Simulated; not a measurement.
# States layer by layer in In₂Se₃ quintuple layer bilayer

The density of states of In₂Se₃ quintuple layer bilayer, projected onto the atoms of each layer (r²SCAN-D4, 12 × 12 k-points in the plane). Symbols along the top name the layers, the dashed line is the valence edge. The brightest or darkest 1 % of values share one colour.

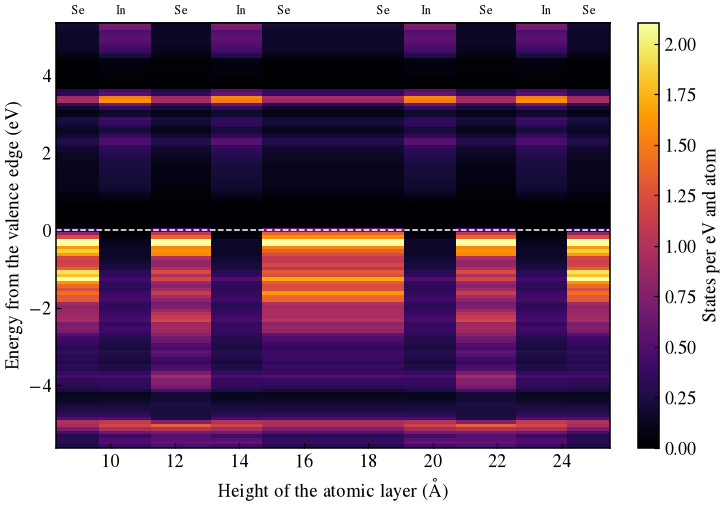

On this mesh of k-points the gap is 0.68 eV, and no layer has states in it. In the top 1 eV of the valence band six of the Se layers have the most states per atom (1.43 per eV), in the lowest 1 eV of the conduction band the In layers at 10.3, 14.1, 19.8 and 23.5 Å (0.16). Spin–orbit coupling is left out. The sheet is a model: the run doesn't tell whether it can be made.

Unless a measurement is named, the values are calculated.

Cost of the run (SCF, bands and DOS, r2SCAN-D4, In2Se3, 10 atoms, k-mesh 12×12×1, cutoff 500 eV): 77 s of wall time on 4 threads of Intel Xeon Platinum 8488C (Sapphire Rapids), shared host.
